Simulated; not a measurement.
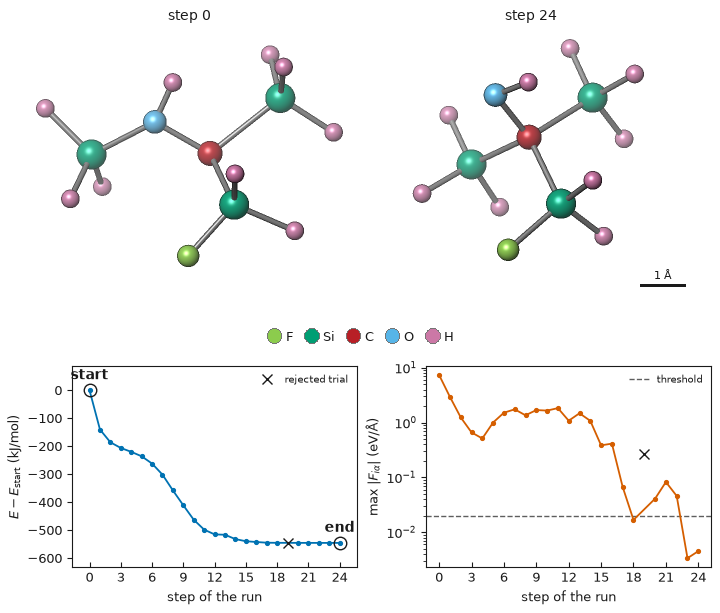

First and last geometry of a relaxation of CH9FOSi3, with the history of the run. A ball-and-stick model, seen at a tilt.

The run was meant to prepare an end point of a later path (hydrogen shift) calculation, from a guessed geometry; whether the relaxed structure still is that end point isn't judged here.

Method: UKS PBE-D4/STO-3G. Set-up: collinear spin; force threshold 0.02 eV/Å; at most 50 steps.

**Did the run converge, and what did it change?**

It converged. The energy falls by 545.5 kJ/mol in 23 accepted moves (24 points after the start). Largest force component: 7.4 eV/Å at the start, 0.0045 eV/Å at the end. The line search rejected the trial step at point 19 of the run, counted from 0. The forces were under the threshold at step 18 (counted from 0), but the run went on from there. An H atom moves most after the best rigid fit: 1.83 Å. By element the largest moves are H 1.83 Å, O 1.44 Å, Si 0.96 Å, C 0.82 Å, F 0.75 Å. Among the contacts that change: Si–Si 4.441 → 3.125 Å, O–Si 1.685 → 2.713 Å, C–Si 2.693 → 1.909 Å, Si–Si 3.845 → 3.139 Å. New bonds form: C–Si (2.69 → 1.91 Å). Bonds break: O–Si (1.68 → 2.71 Å). Among the angles between lasting bonds that change: Si–C–Si 99.8° → 109.1°, Si–C–O 119.2° → 112.1°, C–O–H 96.0° → 101.6°. Among other motions, groups turn about C–O by about 50°.

Limits of the set-up: STO-3G is a minimal basis, so the numbers are rough.

The PBE-D4/STO-3G relaxation behind this (15 atoms in its input) needed 2 min of wall time on one thread of Intel Xeon Platinum 8488C (Sapphire Rapids), with a peak memory of 0.21 GiB. The command was `dft run input.yaml --threads 1 --pin off --max-ram 2048MiB --backend cpu --events-out ev --progress --plain --runs-dir out`. The host was shared with other jobs. The program was a development build.
